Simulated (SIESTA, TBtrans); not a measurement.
# 1 layer of hexagonal BN between Cu(111) leads, 3.2 Å off each face: electron transport, first of a series, part 2 of 4

How does the conductance change along a series of junctions, the first being 1 layer of hexagonal BN between Cu(111) leads, 3.2 Å off each face? The current runs along the third cell vector; the first and last atoms are layers of the leads.

SIESTA 5.4.2 and TBtrans 5.4.2; PBEsol, numerical atomic orbitals (DZP), PseudoDojo norm-conserving files converted to PSML; Green functions with half-infinite leads (the session's first sound run).

So far. Step 2 (One principal layer of the lead): SIESTA lists orbital radii in bohr. The longest on the lead's atoms, 6.25 bohr, is 3.31 Å, so two such orbitals overlap up to 6.62 Å; the nearest atoms of layers two apart are 8.54 Å apart. The projectors of the pseudopotentials let the Hamiltonian reach a little farther than the overlap. Step 3 (Self-consistent junction, 0 V, 15 atoms, case layers 1): This run is periodic; the leads' self-energies come in only at the next step.

In doubt: a PseudoDojo file used here is known to give poor structures and forces, which bears on pressures, cells, forces and phonons.

### 4. T(E) at 0 V, 15 atoms, case layers 1

This step: PBEsol, numerical atomic orbitals (DZP), PseudoDojo norm-conserving files converted to PSML; Hamiltonian of the periodic cell between leads' self-energies (TBtrans 5.4.2).

With the Hamiltonian fixed, the transmission follows on an energy grid along the real axis; no further self-consistency is needed.

TBT.fdf

```
TS.Voltage 0 eV
TBT.HS DEV.TSHS
%block TBT.k
  20 0 0 0.0
  0 20 0 0.0
  0 0 1 0.0
%endblock TBT.k
%block TBT.Contour.line
  from -1.02 eV to 1.02 eV
  delta 0.04 eV
  method mid-rule
%endblock TBT.Contour.line
TBT.T.Bulk true
TBT.DOS.Gf true
TBT.T.Eig 0
TBT.Elecs.Eta 0.0001 eV
%include DEV.fdf
```

Command:

```
> OMP_NUM_THREADS=1 mpirun -n 4 tbtrans TBT.fdf > s0.tbt0.out
```

Output:

```text
[set-up: chosen lines alone; mixer, timer, moment and ruler lines and repeats of a warning are left out throughout]
                           *  WELCOME TO TBtrans  *
reinit: Reading from file TBT.fdf
reinit: System Label: DEV
tbt: Number of transport k-points = 202
tbt: Electronic temperature (reference)             =  300.0000 K
tbt: No applied bias
tbt:           >> Electrodes <<
tbt: >> Left
tbt:   Chemical shift                               =    0.000000 eV
tbt:   Electronic temperature                       =  300.000000 K
tbt:   Electrode self-energy imaginary Eta          =  0.1000E-03 eV
tbt: >> Right
tbt:   Chemical shift                               =    0.000000 eV
tbt:   Electronic temperature                       =  300.000000 K
tbt:   Electrode self-energy imaginary Eta          =  0.1000E-03 eV
ts:              >> TBtrans contour <<
 Left principal cell is perfect!
 Right principal cell is perfect!
Region (9): [A]-device
  [ 4 -- 12 ]
  [ 1 -- 3 ]
  [ 4 -- 6 ]
  [ 13 -- 15 ]
  [ 10 -- 12 ]
Region (4): [TRI] device region
tbt: [memory] sum of electrode and sparse: 4.736 MB
tbt: Estimated file size of DEV.TBT.nc: 10.857 MB
[...]
Currents (ensure entire Fermi function window):
Left -> Right, V [V] / I [A]:  0.00000     V /  0.00000     A
Left -> Right, V [V] / P [W]:  0.00000     V /  0.00000     W
```

Elapsed: 56 s, on 4 MPI ranks of Arm Neoverse V2, shared host; peak memory 0.18 GiB.

Numbers from this step:

| Property | Result |
| --- | --- |
| transmission at the Fermi level | 0.04609 |
| open channels of the lead | 0.8022 |
| conductance | 0.04605 G₀ |
| conductance per area | 6.22e13 S/m² |

One spin. Transmission against energy, zero at the Fermi level:

```
energy (eV)  transmission
     -1.000        0.0391
     -0.840        0.0402
     -0.680        0.0418
     -0.520        0.0413
     -0.400        0.0431
     -0.240        0.0458
     -0.120        0.0470
     -0.080        0.0456
      0.000        0.0461
      0.080        0.0467
      0.240        0.0461
      0.400        0.0508
      0.520        0.0552
      0.560        0.0564
      0.680        0.0451
      0.840        0.0508
      0.880        0.0523
      1.000        0.0471
```

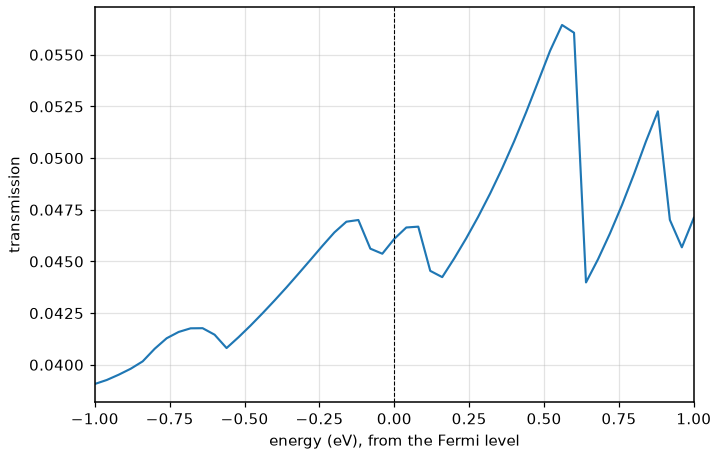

Transmission against energy.

At the mean Fermi level; k in fractions of b1, b2. Transmission by k, the first 40 of 202 rows:

```
   k1         k2  weight         t
-0.45  -1.98e-17   0.005  0.004117
 -0.4   3.68e-18   0.005   0.01659
-0.35  -1.00e-17   0.005   0.02981
 -0.3  -6.07e-18   0.005   0.04708
-0.25  -3.05e-18   0.005   0.07299
 -0.2   1.84e-18   0.005     0.117
-0.15  -3.04e-18   0.005    0.2028
 -0.1   9.21e-19   0.005    0.3319
-0.05   4.61e-19   0.005   4.39e-9
    0          0  0.0025   2.72e-8
  0.5   6.10e-18  0.0025   7.11e-4
-0.45       0.05   0.005  0.001193
 -0.4       0.05   0.005   0.01024
-0.35       0.05   0.005   0.02261
 -0.3       0.05   0.005   0.03698
-0.25       0.05   0.005   0.05682
 -0.2       0.05   0.005    0.0881
-0.15       0.05   0.005    0.1433
 -0.1       0.05   0.005    0.2522
-0.05       0.05   0.005   4.44e-6
    0       0.05   0.005   4.39e-9
 0.05       0.05   0.005   4.39e-9
  0.1       0.05   0.005   4.43e-6
 0.15       0.05   0.005    0.2522
  0.2       0.05   0.005    0.1433
 0.25       0.05   0.005    0.0881
  0.3       0.05   0.005   0.05682
 0.35       0.05   0.005   0.03698
  0.4       0.05   0.005   0.02261
 0.45       0.05   0.005   0.01024
  0.5       0.05   0.005  0.001193
-0.45        0.1   0.005   1.15e-4
 -0.4        0.1   0.005  0.002761
-0.35        0.1   0.005   0.01503
 -0.3        0.1   0.005   0.02809
-0.25        0.1   0.005   0.04283
 -0.2        0.1   0.005   0.06392
-0.15        0.1   0.005   0.09748
 -0.1        0.1   0.005    0.1544
-0.05        0.1   0.005    0.2522
```

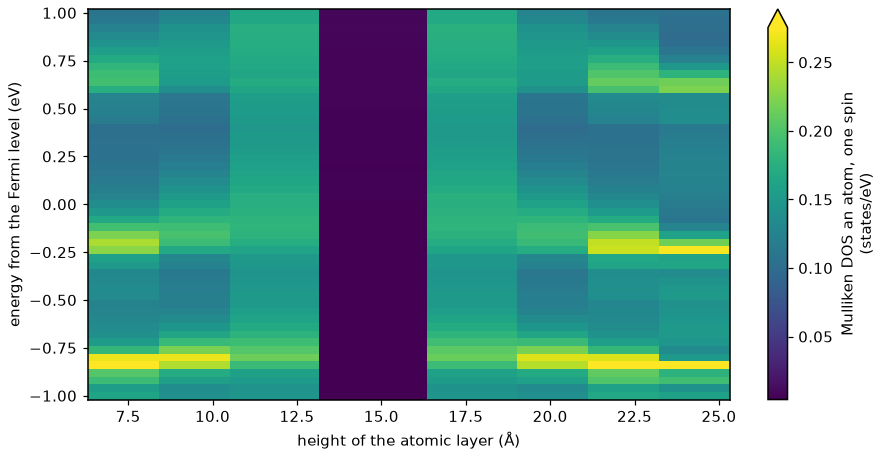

Mulliken DOS an atom, one spin over height of the atomic layer and energy from the Fermi level.

One spin. The open channels of the lead by energy, zero at the Fermi level:

```
energy (eV)  open channels of the lead
     -1.000                      0.617
     -0.880                      0.652
     -0.760                      0.712
     -0.640                      0.712
     -0.520                      0.697
     -0.400                      0.727
     -0.280                      0.757
     -0.160                      0.802
     -0.040                      0.802
      0.000                      0.802
      0.040                      0.802
      0.160                      0.787
      0.280                      0.787
      0.400                      0.787
      0.520                      0.817
      0.640                      0.847
      0.760                      0.847
      0.880                      0.847
      1.000                      0.832
```

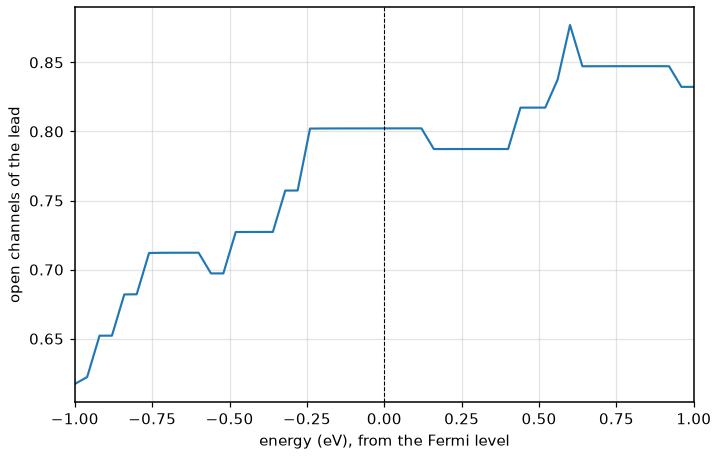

Open channels of the lead, plotted against energy.

The density of states, device has structure finer than the step of the table below, so its rows give means over 0.2 eV, whole bins alone (the curve runs from -1 to 1 eV). Peaks (eV: height): -0.84: 1.81, -0.20: 1.44, 0.64: 1.28.

One spin; device region. Density of states, device against energy, zero at the Fermi level; means over each step:

```
energy (eV)  density of states, device (states/eV)
       -0.8                                   1.45
       -0.6                                   1.03
       -0.4                                  0.964
       -0.2                                   1.30
        0.0                                   1.08
        0.2                                  0.915
        0.4                                  0.872
        0.6                                   1.11
        0.8                                   1.10
```

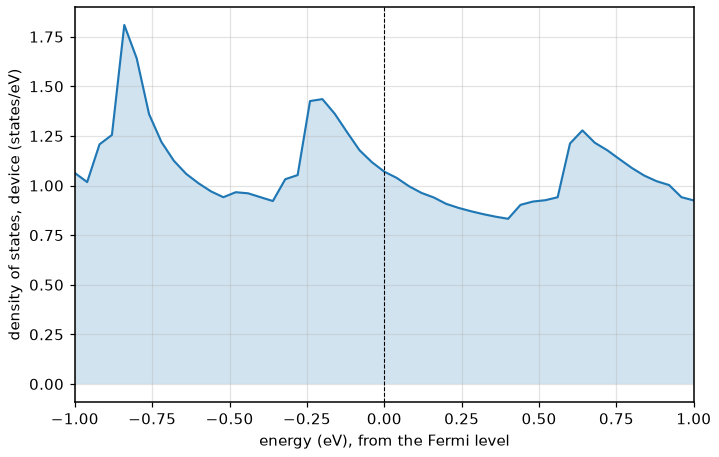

Density of states, device, plotted against energy.

The conductance is 0.0460 G0. By hand: With G0 = 2e²/h = 77.48 µS, G = 0.0460 × 77.48 µS = 3.57 µS, a resistance of 280 kΩ a cell. Per area that is a resistance of 0.0161 Ω µm², or 15.2 fΩ m² once the contact resistance of the lead's 0.8021 channels (thermal mean) is taken off. The largest transmission lies at k = (0.00, 0.10), 0.33.

### 5. The junction at zero bias, 16 atoms, case layers 2

This step: PBEsol, numerical atomic orbitals (DZP), PseudoDojo norm-conserving files converted to PSML; periodic run of the junction (SIESTA 5.4.2).

System of this step: 2 layers of hexagonal BN between Cu(111) leads, 3.2 Å off each face. The cell holds 16 atoms: 12 Cu, 2 B and 2 N. Cell: a = 2.574 Å, b = 2.574 Å, c = 32.847 Å, α = 90.0°, β = 90.0°, γ = 60.0°. Regions: left electrode layer, 3 atoms (3 Cu); scattering region, 10 atoms (6 Cu, 2 B and 2 N); right electrode layer, 3 atoms (3 Cu). The structure's axis is c.

Changed here: layers 2.

DEV.fdf

```
SystemLabel DEV
NumberOfAtoms 16
NumberOfSpecies 3
%block ChemicalSpeciesLabel
  1 29 Cu
  2 5 B
  3 7 N
%endblock ChemicalSpeciesLabel
LatticeConstant 1.0 Ang
%block LatticeVectors
  2.573869 0.000000 0.000000
  1.286934 2.229036 0.000000
  0.000000 0.000000 32.847105
%endblock LatticeVectors
AtomicCoordinatesFormat Ang
%block AtomicCoordinatesAndAtomicSpecies
  0.000000 0.000000 1.050777 1
  1.286934 0.743012 3.152332 1
  2.573869 1.486024 5.253887 1
  0.000000 0.000000 7.355442 1
  1.286934 0.743012 9.456997 1
  2.573869 1.486024 11.558552 1
  2.573869 1.486024 14.758552 2
  0.000000 0.000000 14.758552 3
  0.000000 0.000000 18.088552 2
  2.573869 1.486024 18.088552 3
  0.000000 0.000000 21.288552 1
  1.286934 0.743012 23.390107 1
  2.573869 1.486024 25.491662 1
  0.000000 0.000000 27.593217 1
  1.286934 0.743012 29.694772 1
  2.573869 1.486024 31.796327 1
%endblock AtomicCoordinatesAndAtomicSpecies
XC.Functional GGA
XC.Authors PBEsol
PAO.BasisSize DZP
PAO.EnergyShift 0.01 Ry
PAO.SplitNorm 0.15
Mesh.Cutoff 300 Ry
ElectronicTemperature 300 K
Spin non-polarized
MaxSCFIterations 200
SCF.MustConverge true
SCF.DM.Tolerance 0.0001
SCF.H.Tolerance 0.001 eV
SCF.Mixer.Method Pulay
SCF.Mixer.Weight 0.05
SCF.Mixer.History 10
WriteMullikenPop 1
%block kgrid.MonkhorstPack
  10 0 0 0.0
  0 10 0 0.0
  0 0 2 0.0
%endblock kgrid.MonkhorstPack
%block TS.Elecs
  Left
  Right
%endblock TS.Elecs
%block TS.Elec.Left
  HS ELEC.TSHS
  DM-init bulk
  chemical-potential Left
  semi-inf-direction -A3
  electrode-position 1
  bulk true
  Eta 0.0001 eV
  Out-of-core true
  tbt.Out-of-core false
%endblock TS.Elec.Left
%block TS.Elec.Right
  HS ELEC.TSHS
  DM-init bulk
  chemical-potential Right
  semi-inf-direction +A3
  electrode-position end -1
  bulk true
  Eta 0.0001 eV
  Out-of-core true
  tbt.Out-of-core false
%endblock TS.Elec.Right
%block TS.ChemPots
  Left
  Right
%endblock TS.ChemPots
%block TS.ChemPot.Left
  mu V/2
  contour.eq
    begin
      C-Left
      T-Left
    end
%endblock TS.ChemPot.Left
%block TS.Contour.C-Left
  part circle
  from -130.0 eV + V/2 to -10 kT + V/2
  points 40
  method g-legendre
%endblock TS.Contour.C-Left
%block TS.Contour.T-Left
  part tail
  from prev to inf
  points 10
  method g-fermi
%endblock TS.Contour.T-Left
%block TS.ChemPot.Right
  mu -V/2
  contour.eq
    begin
      C-Right
      T-Right
    end
%endblock TS.ChemPot.Right
%block TS.Contour.C-Right
  part circle
  from -130.0 eV - V/2 to -10 kT - V/2
  points 40
  method g-legendre
%endblock TS.Contour.C-Right
%block TS.Contour.T-Right
  part tail
  from prev to inf
  points 10
  method g-fermi
%endblock TS.Contour.T-Right
TS.Elecs.Neglect.Principal true
TS.Contours.Eq.Pole 2.5 eV
%block TS.Contours.nEq
  neq
%endblock TS.Contours.nEq
%block TS.Contour.nEq.neq
  part line
  from -|V|/2 - 5 kT to |V|/2 + 5 kT
  delta 0.02 eV
  method mid-rule
%endblock TS.Contour.nEq.neq
Diag.ParallelOverK true
SaveElectrostaticPotential true
DM.UseSaveDM true
SolutionMethod diagon
TS.HS.Save true
```

Command:

```
> OMP_NUM_THREADS=1 mpirun -n 4 siesta DEV.fdf > s1.scf0.out
```

Output:

```text
[...]
initatomlists: Number of atoms, orbitals, and projectors:     16   280   248
siesta: k-grid: Number of k-points = 116
Attempting to read DM from file... Failed...
InitMesh: MESH = 24 x 24 x 360 = 207360
[...]
iscf     Eharris(eV)        E_KS(eV)     FreeEng(eV)     dDmax    Ef(eV) dHmax(eV)
[...]
scf:   33   -62575.089742   -62575.089742   -62575.098844  0.000078 -2.001220  0.001847
   scf:   34   -62575.089743   -62575.089743   -62575.098844  0.000041 -2.001308  0.001501
   scf:   35   -62575.089743   -62575.089743   -62575.098844  0.000019 -2.001370  0.001193
   scf:   36   -62575.089744   -62575.089744   -62575.098844  0.000085 -2.001375  0.000752
[...]
SCF Convergence by DM+H criterion
max |DM_out - DM_in|         :     0.0000849916
max |H_out - H_in|      (eV) :     0.0007516612
SCF cycle converged after 36 iterations
siesta:         Total =  -62575.089744
siesta:         Fermi =      -2.001375
Job completed
```

Wall time 1.7 min (4 MPI ranks); peak memory 0.88 GiB.

The potential energy less E_F, planar mean oscillates, so the rows of the table below give means over windows of 2.14 Å about each position, cut where the curve ends. Its maxima inside the range that stand out by 2 % of the span (Å: eV): 2.1: 0.315, 4.2: 0.329, 6.4: 0.220, 8.4: 0.358, 10.5: 0.188, 13.2: 3.65, 16.4: 3.62, 19.6: 3.65, 22.4: 0.188, 24.5: 0.357, 26.6: 0.355, 28.6: 0.172, 30.7: 0.315. Its minima: 1.1: -24.9, 3.2: -24.9, 5.3: -25.0, 7.3: -24.7, 9.5: -25.0, 11.6: -25.1, 14.8: -23.8, 18.1: -23.8, 21.3: -25.1, 23.4: -25.0, 25.5: -24.9, 27.6: -24.8, 29.7: -24.9, 31.8: -24.9.

Electrostatic, planar mean. The potential energy less E_F, planar mean by z; means over each step:

```
z (Å)  potential energy less E_F, planar mean (eV)
 1.07                                        -9.37
 3.21                                        -9.39
 5.35                                        -9.40
 7.49                                        -9.34
 9.63                                        -9.48
11.77                                        -9.00
13.91                                        -5.30
16.05                                       -0.264
18.19                                        -8.68
20.33                                        -4.38
22.47                                        -9.89
24.61                                        -9.72
26.75                                        -9.75
28.89                                        -9.72
31.03                                        -9.71
```

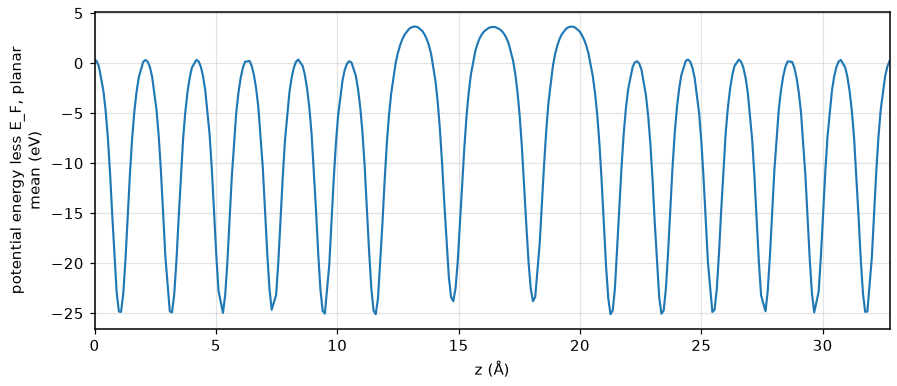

Potential energy less E_F, planar mean, plotted against z.

Counted from each run's Fermi level, the end layer's on-site energies lie 0.020 eV from those of the bulk electrode, a small step on average.

### 6. T(E) at 0 V, 16 atoms, case layers 2

This step: PBEsol, numerical atomic orbitals (DZP), PseudoDojo norm-conserving files converted to PSML; Hamiltonian of the periodic cell between leads' self-energies (TBtrans 5.4.2).

TBT.fdf is that of step 4.

Command:

```
> OMP_NUM_THREADS=1 mpirun -n 4 tbtrans TBT.fdf > s1.tbt0.out
```

Output:

```text
[set-up: chosen lines alone; mixer, timer, moment and ruler lines and repeats of a warning are left out throughout]
                           *  WELCOME TO TBtrans  *
reinit: Reading from file TBT.fdf
reinit: System Label: DEV
tbt: Number of transport k-points = 202
tbt: Electronic temperature (reference)             =  300.0000 K
tbt: No applied bias
tbt:           >> Electrodes <<
tbt: >> Left
tbt:   Chemical shift                               =    0.000000 eV
tbt:   Electronic temperature                       =  300.000000 K
[...]
tbt:   Electronic temperature                       =  300.000000 K
tbt:   Electrode self-energy imaginary Eta          =  0.1000E-03 eV
ts:              >> TBtrans contour <<
 Left principal cell is perfect!
 Right principal cell is perfect!
Region (10): [A]-device
  [ 4 -- 13 ]
  [ 1 -- 3 ]
  [ 4 -- 6 ]
  [ 14 -- 16 ]
  [ 11 -- 13 ]
Region (5): [TRI] device region
tbt: [memory] sum of electrode and sparse: 5.014 MB
tbt: Estimated file size of DEV.TBT.nc: 11.133 MB
[...]
Currents (ensure entire Fermi function window):
Left -> Right, V [V] / I [A]:  0.00000     V /  0.00000     A
Left -> Right, V [V] / P [W]:  0.00000     V /  0.00000     W
```

Wall time 57 s (4 MPI ranks); peak memory 0.19 GiB.

One spin. Transmission against energy, zero at the Fermi level:

```
energy (eV)  transmission
     -1.000       0.00206
     -0.800       0.00214
     -0.600       0.00216
     -0.400       0.00228
     -0.200       0.00245
     -0.160       0.00247
      0.000       0.00245
      0.200       0.00247
      0.400       0.00289
      0.520       0.00313
      0.600       0.00293
      0.800       0.00291
      0.880       0.00300
      1.000       0.00292
```

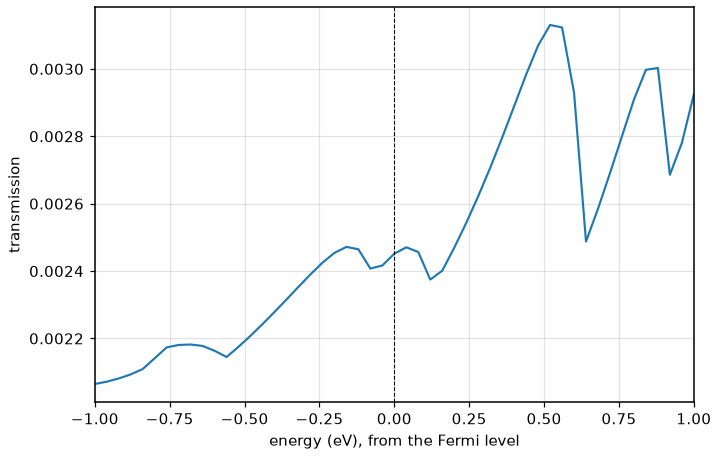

Transmission, plotted against energy.

The conductance is 0.00244 G0, 0.053 times that of the case layers 1. Per area that is a resistance of 0.303 Ω µm².

### 7. Self-consistent junction, 0 V, 19 atoms, case layers 3

This step: PBEsol, numerical atomic orbitals (DZP), PseudoDojo norm-conserving files converted to PSML; periodic run of the junction (SIESTA 5.4.2).

System of this step: 3 layers of hexagonal BN between Cu(111) leads, 3.2 Å off each face. The cell holds 19 atoms: 13 Cu, 3 B and 3 N. Its edges and angles: a = 2.574 Å, b = 2.574 Å, c = 38.279 Å, α = 90.0°, β = 90.0°, γ = 60.0°. Regions: left electrode layer, 3 atoms (3 Cu); scattering region, 13 atoms (7 Cu, 3 B and 3 N); right electrode layer, 3 atoms (3 Cu). The structure's axis is c.

Changed here: layers 3.

Changes to DEV.fdf since step 5:

```diff
@@ -1,3 +1,3 @@
 SystemLabel DEV
-NumberOfAtoms 16
+NumberOfAtoms 19
 NumberOfSpecies 3
@@ -12,3 +12,3 @@
   1.286934 2.229036 0.000000
-  0.000000 0.000000 32.847105
+  0.000000 0.000000 38.278660
 %endblock LatticeVectors
@@ -26,8 +26,11 @@
   2.573869 1.486024 18.088552 3
-  0.000000 0.000000 21.288552 1
-  1.286934 0.743012 23.390107 1
-  2.573869 1.486024 25.491662 1
-  0.000000 0.000000 27.593217 1
-  1.286934 0.743012 29.694772 1
-  2.573869 1.486024 31.796327 1
+  2.573869 1.486024 21.418552 2
+  0.000000 0.000000 21.418552 3
+  2.573869 1.486024 24.618552 1
+  0.000000 0.000000 26.720107 1
+  1.286934 0.743012 28.821662 1
+  2.573869 1.486024 30.923217 1
+  0.000000 0.000000 33.024772 1
+  1.286934 0.743012 35.126327 1
+  2.573869 1.486024 37.227882 1
 %endblock AtomicCoordinatesAndAtomicSpecies
```

Command:

```
> OMP_NUM_THREADS=1 mpirun -n 4 siesta DEV.fdf > s2.scf0.out
```

Output:

```text
[...]
initatomlists: Number of atoms, orbitals, and projectors:     19   325   282
siesta: k-grid: Number of k-points = 116
Attempting to read DM from file... Failed...
InitMesh: MESH = 24 x 24 x 400 = 230400
[...]
iscf     Eharris(eV)        E_KS(eV)     FreeEng(eV)     dDmax    Ef(eV) dHmax(eV)
[...]
scf:   31   -68092.563322   -68092.563322   -68092.572430  0.000061 -2.162226  0.002209
   scf:   32   -68092.563322   -68092.563322   -68092.572430  0.000022 -2.162282  0.002547
   scf:   33   -68092.563323   -68092.563323   -68092.572431  0.000037 -2.162387  0.001784
   scf:   34   -68092.563324   -68092.563323   -68092.572431  0.000040 -2.162499  0.000716
[...]
SCF Convergence by DM+H criterion
max |DM_out - DM_in|         :     0.0000403946
max |H_out - H_in|      (eV) :     0.0007161102
SCF cycle converged after 34 iterations
siesta:         Total =  -68092.563323
siesta:         Fermi =      -2.162499
Job completed
```

The job ended after 2.4 min (4 MPI ranks; peak memory 0.92 GiB).

The potential energy less E_F, planar mean oscillates, so the rows of the table below give means over windows of 2.15 Å about each position, cut where the curve ends. Its first 14 maxima inside the range that stand out by 2 % of the span (Å: eV): 2.0: 0.130, 4.2: 0.294, 6.2: 0.133, 8.4: 0.340, 10.4: 0.0429, 13.1: 3.57, 16.5: 3.56, 19.7: 3.55, 23.0: 3.59, 25.6: 0.164, 27.8: 0.334, 29.9: 0.286, 32.0: 0.293, 34.1: 0.307. Its first 14 minima: 1.1: -25.1, 3.2: -25.1, 5.3: -25.1, 7.4: -25.0, 9.5: -25.1, 11.6: -25.2, 14.8: -23.4, 18.1: -23.9, 21.4: -23.9, 24.7: -24.6, 26.7: -25.1, 28.9: -24.3, 30.9: -25.1, 33.1: -24.3.

Electrostatic, planar mean. Potential energy less E_F, planar mean against z; means over each step:

```
z (Å)  potential energy less E_F, planar mean (eV)
 1.07                                        -9.36
 3.22                                        -9.37
 5.37                                        -9.40
 7.52                                        -9.35
 9.67                                        -9.44
11.82                                        -8.89
13.97                                        -5.96
16.12                                        0.281
18.27                                        -8.64
20.42                                        -3.74
22.57                                        -1.90
24.72                                        -9.36
26.87                                        -9.41
29.02                                        -9.36
31.17                                        -9.43
33.32                                        -9.40
35.47                                        -9.41
37.62                                        -12.1
```

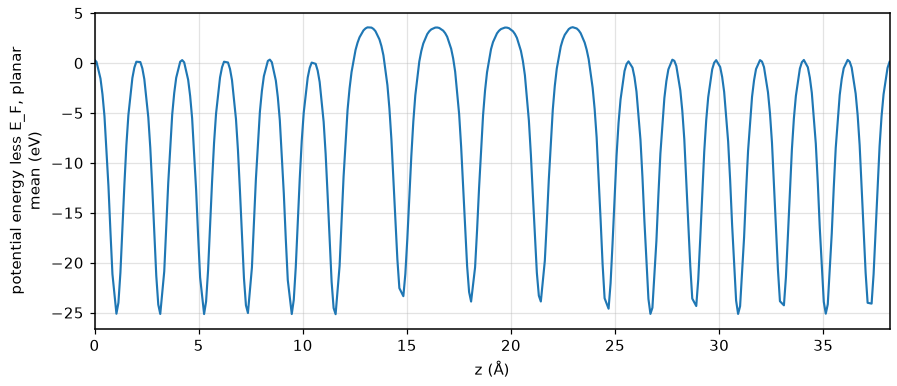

Potential energy less E_F, planar mean, plotted against z.

Counted from each run's Fermi level, the end layer's on-site energies lie 0.0078 eV from those of the bulk electrode, a small step on average.

(Continued in part 3 of 4.)

[Logs are printed without paths, hosts, clocks, repeated set-up lines and the standing remarks that a program may print on its own settings, such as how far it seeks lower states.]

[Hosts, paths, dates, database ids (printed as entryN), source tags and the programs' standing remarks are cut or masked in the printed files.]

[The hand estimate by Mott's formula is printed only where it lies within 25 % of the full integral.]
